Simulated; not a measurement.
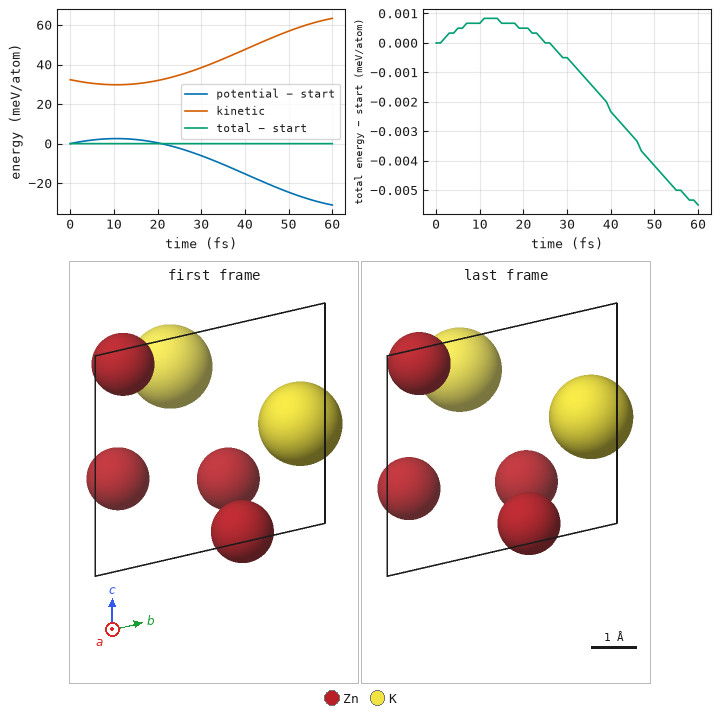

Molecular dynamics of an amorphous cell of composition KZn₂ (6 atoms in the cell), 60 fs long. The picture is a spheres-only view of the simulation cell, seen along the a axis.

Method: DFT, PAW plane waves, PBE. Run with plane-wave cutoff 420 eV; k-point mesh 3 × 3 × 3; Fermi-Dirac smearing 0.05 eV; constant energy (NVE); velocities drawn for 300 K; time step 1 fs.

**Is this trajectory numerically sound?**

The total energy stays between −0.0055 and 0.00083 meV per atom of its start. A straight-line fit has a slope that amounts to −0.0067 meV per atom over 60 fs (under 0.1 % of the mean kinetic energy), and the ripple about it is under 0.1 % of the kinetic energy's fluctuation. With a drift under 2 % and a ripple under 7 %, the integration is accurate. Over the second half the temperature averages 481 K (spread ±72 K). The starting point lies high in potential energy, and that energy turns into motion. The potential energy still changes at the end, so equilibrium isn't shown. The potential energy in the second half lies on average 19.5 meV per atom below the first frame.

Limits of the set-up: the k-point mesh may be coarse for a cell with partly filled bands; the periodic images lie only 5.0 Å apart, so the values are limited by the cell's size.

The run took 4 min on 2 threads of Arm Neoverse N1 (shared host), peak memory 0.47 GiB.
